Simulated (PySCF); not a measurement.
# Geometry relaxation, with input and output: RhH$_{2}$

RhH$_{2}$, multiplicity 2, SMILES [RhH2], computed with PBE0-D3(BJ)/def2-SVP geometry optimisation, gas phase (PySCF 2.14.0).

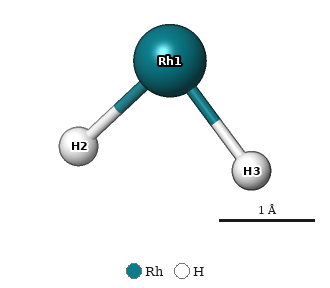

*The input geometry (ball-and-stick view, seen at a tilt; atoms are numbered from 1 in the order of the input). Sticks mark near contacts.*

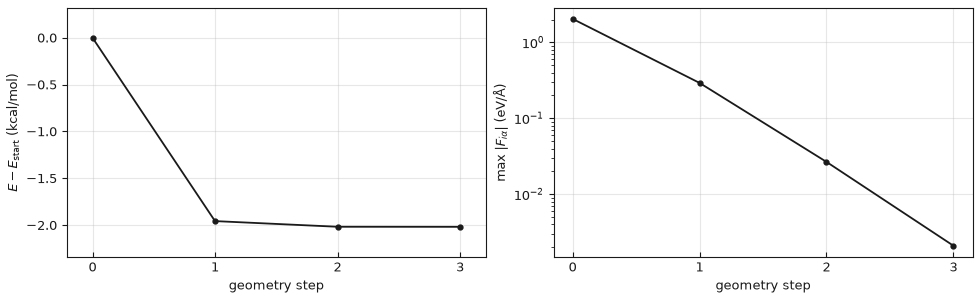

*Progress of the relaxation, step by step (steps are counted from 0).*

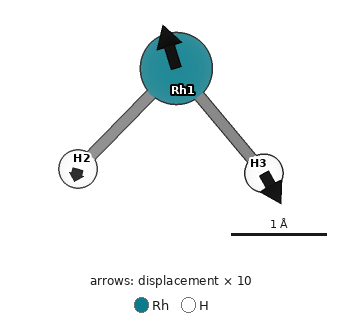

*The starting structure with the displacements as black arrows, magnified 10 times (ball-and-stick view, seen at a tilt). The two geometries are laid on each other by the best rigid fit.*

The atom that moves furthest after the best rigid fit is Rh1 (0.049 Å). By element the largest moves are Rh 0.049 Å, H 0.038 Å. Distances before and after: Rh1–H3 1.442 → 1.525 Å, Rh1–H2 1.488 → 1.525 Å. Among the angles that change: H2–Rh1–H3 84.8° → 82.0°. Over 3 geometry steps the energy falls by 2.02 kcal/mol. The largest force component goes from 2 to 0.0021 eV/Å. (Atoms are counted from 1 in the order of the input.)

The input that produced these results follows, with the program's output.

**The input**
```
{"job": {"xc": "PBE0", "basis": "def2-SVP", "d3": "d3bj", "grid": 1, "maxiter": 30, "shake": 0.01, "kind": "geom"}, "charge": 0, "multiplicity": 2}
Rh     0.005280     0.709630     0.002640
H     -0.987780    -0.399020    -0.012110
H      0.988510    -0.345560    -0.009710
```

The first line tells a small driver script what to run in PySCF; the rest is the geometry in Å.

Launched with:
```bash
OMP_NUM_THREADS=1 python <driver script> task.json out
```

**The program's output**
```
step   0  E = -111.65928829  max force = 0.039739
step   1  E = -111.66240626  max force = 0.005697
step   2  E = -111.66250266  max force = 0.000519
step   3  E = -111.66250380  max force = 0.000041
optimisation converged
```

**Trajectory as extended XYZ (Å, eV, eV/Å), 4 frames, from step=0 to step=3**
```
3
Properties=species:S:1:pos:R:3:forces:R:3 step=0 energy=-3038.40400
Rh    0.0053    0.7096    0.0026   -0.7357   2.0435   0.0250
H    -0.9878   -0.3990   -0.0121   -0.4461  -0.6357  -0.0084
H     0.9885   -0.3456   -0.0097    1.1818  -1.4077  -0.0166
3
Properties=species:S:1:pos:R:3:forces:R:3 step=1 energy=-3038.48884
Rh   -0.0015    0.7544   -0.0216    0.1362  -0.2929  -0.0066
H    -0.9959   -0.4066   -0.0437    0.0466   0.0693   0.0010
H     1.0126   -0.4059   -0.0488   -0.1828   0.2237   0.0055
3
Properties=species:S:1:pos:R:3:forces:R:3 step=2 energy=-3038.49146
Rh    0.0021    0.7483   -0.0217    0.0267  -0.0142  -0.0004
H    -0.9931   -0.4055   -0.0438   -0.0107  -0.0082  -0.0002
H     1.0062   -0.4008   -0.0486   -0.0159   0.0224   0.0006
3
Properties=species:S:1:pos:R:3:forces:R:3 step=3 energy=-3038.49150
Rh    0.0030    0.7477   -0.0217   -0.0017  -0.0004   0.0000
H    -0.9939   -0.4057   -0.0439   -0.0004   0.0009   0.0000
H     1.0061   -0.4001   -0.0485    0.0021  -0.0005   0.0000
```

**Summary**

| quantity | value |
| --- | --- |
| outcome | converged |
| total energy | −111.662504 hartree |
| ⟨S²⟩ | 0.754 |
| dipole moment | 2.43 D |
| point group | C2v |
| hardware | 1 CPU thread, shared host |
| wall time | 3.1 s |
| peak memory | 0.25 GiB |

Hardware used: one thread of Arm Neoverse V2. The machine was shared with other jobs.
